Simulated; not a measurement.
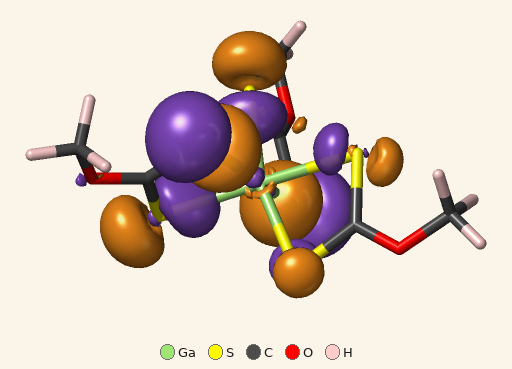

C$_{6}$H$_{9}$GaO$_{3}$S$_{6}$ (Ga(S2COMe)3). The HOMO at ±0.1 Å⁻³ᐟ² (orange and purple are the two phases), seen at an oblique angle.

Geometry: r2SCAN-D4/def2-SVP.

Computed with RKS PBE0-D4/def2-TZVP.

The calculation's input:

```
crystal:
  periodic: [false, false, false]
  atoms:
    - {symbol: Ga, position_ang: [-0.373832, -0.360779, 0.352583]}
    - {symbol: S, position_ang: [-0.403749, -0.018522, 2.749198]}
    - {symbol: C, position_ang: [1.262396, 0.274349, 2.520233]}
    - {symbol: O, position_ang: [1.962203, 0.558998, 3.604968]}
    - {symbol: C, position_ang: [3.365681, 0.803586, 3.488161]}
    - {symbol: S, position_ang: [1.960571, 0.197914, 0.964817]}
    - {symbol: H, position_ang: [3.715530, 1.011777, 4.505837]}
    - {symbol: H, position_ang: [3.873554, -0.081698, 3.076090]}
    - {symbol: H, position_ang: [3.548716, 1.666707, 2.829933]}
    - {symbol: S, position_ang: [-2.768502, -0.349615, -0.001548]}
    - {symbol: C, position_ang: [-2.507764, 1.310097, -0.304747]}
    - {symbol: O, position_ang: [-3.578956, 2.028981, -0.592875]}
    - {symbol: C, position_ang: [-3.435806, 3.429211, -0.842323]}
    - {symbol: S, position_ang: [-0.939128, 1.978506, -0.232584]}
    - {symbol: H, position_ang: [-4.447243, 3.798147, -1.047935]}
    - {symbol: H, position_ang: [-3.010720, 3.931644, 0.039904]}
    - {symbol: H, position_ang: [-2.777340, 3.596837, -1.708377]}
    - {symbol: S, position_ang: [-0.060538, -2.760796, 0.376940]}
    - {symbol: C, position_ang: [0.269785, -2.527185, -1.281573]}
    - {symbol: O, position_ang: [0.559173, -3.611498, -1.980018]}
    - {symbol: C, position_ang: [0.837938, -3.491004, -3.376807]}
    - {symbol: S, position_ang: [0.223009, -0.967840, -1.973683]}
    - {symbol: H, position_ang: [1.044891, -4.509115, -3.726157]}
    - {symbol: H, position_ang: [-0.031162, -3.068505, -3.903690]}
    - {symbol: H, position_ang: [1.711284, -2.840207, -3.536376]}
basis:
  gaussian: {orbitals: def2-TZVP, fitting: {mean_field: def2-universal-jkfit}, initial_orbitals: start.molden}
hamiltonian: {xc: pbe0, dispersion: d4}
scf: {omitted_lower_state_checks: [starts]}
output: {orbitals: {seedname: orbitals}}
```

Command:

```sh
dft run in.yaml --threads 2 --pin off --events-out ev --progress --plain --max-ram 20480MiB --backend cuda --devices 0, --max-vram 18GiB
```

Q: Where does this orbital lie, and at what energy?

A: Its weight (Hirshfeld) is mainly on S2 (about 25 %), S22 (about 25 %), S18 (about 15 %), S6 (about 10 %), S14 (about 10 %) and Ga1 (about 5 %); largely a combination of lone pairs on S2, S22, S18, S6 and S14. It is one of a degenerate set, so its orientation is arbitrary. Its energy is −6.73 eV.

Time and hardware: the PBE0-D4/def2-TZVP single point behind this (25 atoms in its input) took 4.3 s of wall time on one NVIDIA H100 GPU, with 2 threads of AMD EPYC 7R13. The host and GPU were shared, and the program was a development build.
